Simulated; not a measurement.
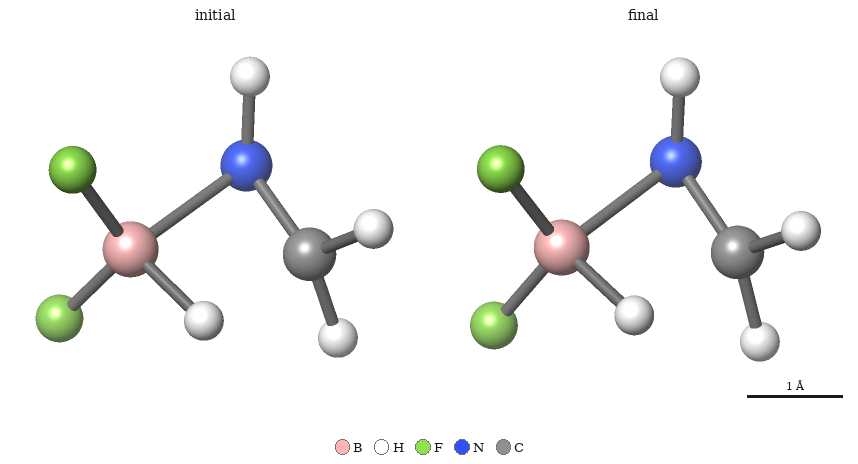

The structure of CH4BF2N before (left) and after (right) a constrained relaxation, at one scale.

Style: ball-and-stick. Shown at a tilt.

The reaction that was planned forms B1–N5, H2–C6 and breaks B1–H2 (atoms numbered from 1 in input order).

Computed with an electronic-structure code, RKS PBE0-D4/def2-SVP. Settings: held fixed: the distance between atoms 1 (B) and 5 (N), the distance between atoms 2 (H) and 6 (C), the distance between atoms 1 (B) and 2 (H), counting from 1; force threshold 0.08 eV/Å; at most 120 steps.

Summarise the run.

The largest move after the best rigid fit is that of an F atom, 0.095 Å. Largest moves by element: F 0.095 Å, H 0.087 Å, N 0.050 Å, C 0.047 Å, B 0.038 Å. Near-neighbour distances that change, for instance: C–H 1.085 → 1.100 Å, B–F 1.346 → 1.355 Å, H–N 1.015 → 1.021 Å. Among the angles between lasting bonds that change: C–N–H 114.3° → 109.5°, B–N–H 107.8° → 103.8°, N–C–H 114.7° → 117.3°. The optimiser took 5 steps. The run took roughly 21 core-seconds on a shared host.
